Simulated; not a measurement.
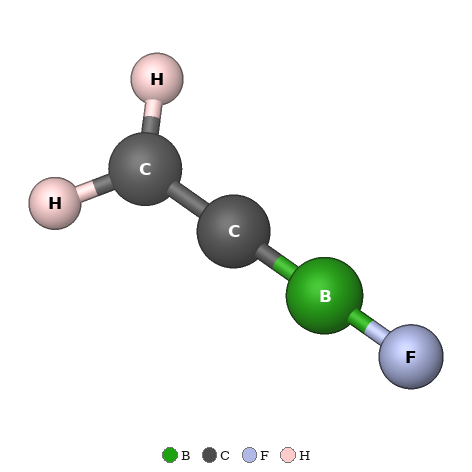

The geometry was computed by an optimisation with PBE0-D4/def2-TZVP. No frequency run is at hand to confirm it as a minimum. Level of theory: RKS PBE0-D4/def2-TZVPP.

What is the HOMO–LUMO gap?

3.91 eV.

Estimate the HOMO energy (Kohn–Sham orbital).

−6.15 eV.

The PBE0-D4/def2-TZVPP run behind this (6 atoms in its input) took 1.4 s of wall time on 2 threads of Arm Neoverse V1. The host was shared with other jobs. The program was a development build.
